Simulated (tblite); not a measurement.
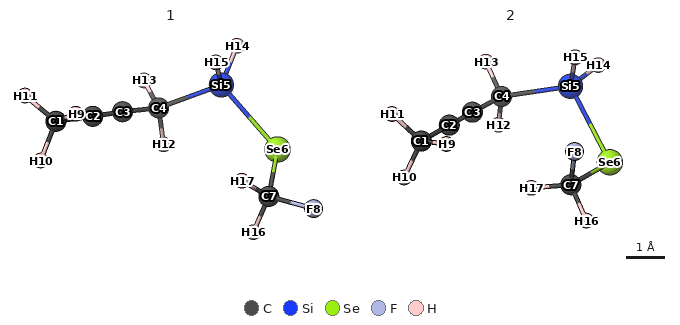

Two geometries of C$_{5}$H$_{9}$FSeSi, drawn at one scale. One is the start of a relaxation, the other its converged end. Style: ball-and-stick. Shown from a free direction.

Theory: tblite 0.8.0, GFN2-xTB geometry optimisation, gas phase. 

**Which of the two is the end point?**

Structure 2 is the relaxed one. Over 208 geometry steps the energy falls by 11.4 kcal/mol. The atom that moves furthest after the best rigid fit is F8 (2.67 Å). Largest moves by element: F 2.67 Å, H 1.61 Å, C 1.07 Å, Se 0.40 Å, Si 0.37 Å. Near-neighbour distances that change, for instance: Se6–C7 1.915 → 1.965 Å, C1–C2 1.484 → 1.447 Å, C1–H10 1.124 → 1.090 Å, C7–H17 1.126 → 1.093 Å. Among the angles between lasting bonds that change: Si5–Se6–C7 114.4° → 97.9°, Se6–Si5–H14 110.5° → 102.7°, C4–Si5–H14 105.3° → 110.7°. Among other motions, groups turn about Se6–C7 by about 75°, C4–Si5 by about 35°. The run took 3.1 s on 1 thread of Intel(R) Xeon(R) Processor @ 2.70GHz (shared host).
